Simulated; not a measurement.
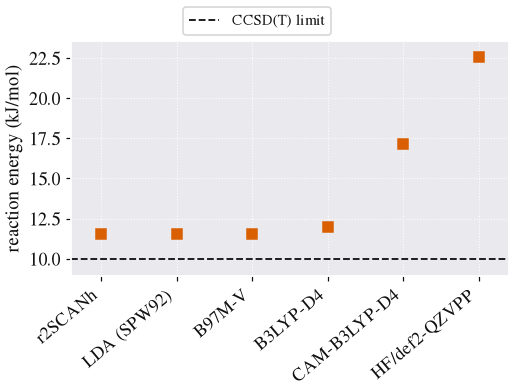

Electronic reaction energy of CH₄O₃Si (O[Si]1(O)CO1) + HCl (Cl) → CH₃ClO₂Si (O[Si]1(Cl)CO1) + H₂O (O) (SMILES in brackets) at several levels (functionals in def2-TZVPP unless a basis is named), isolated molecules at PBE0-D4 triple-zeta geometries, minima by their frequencies, no zero-point or thermal terms. The line is frozen-core CCSD(T) at the basis limit (MP2 extrapolated from triple and quadruple zeta, plus CCSD(T) less MP2 in a smaller set). No dispersion term is added to r2SCANh. The limit lies 4.7 kJ/mol from CCSD(T)/def2-TZVPP, so the line itself is uncertain by a part of that.

### What range do the values span, the line included?

From 10.0 kJ/mol (CCSD(T) limit) to 22.6 kJ/mol (HF/def2-QZVPP).

### Give the values.

```
        level  kJ/mol  less CCSD(T) limit
      r2SCANh    11.5                 1.6
  LDA (SPW92)    11.5                 1.6
       B97M-V    11.6                 1.6
     B3LYP-D4    12.0                 2.0
 CAM-B3LYP-D4    17.1                 7.2
HF/def2-QZVPP    22.6                12.6
CCSD(T) limit    10.0                 0.0
```
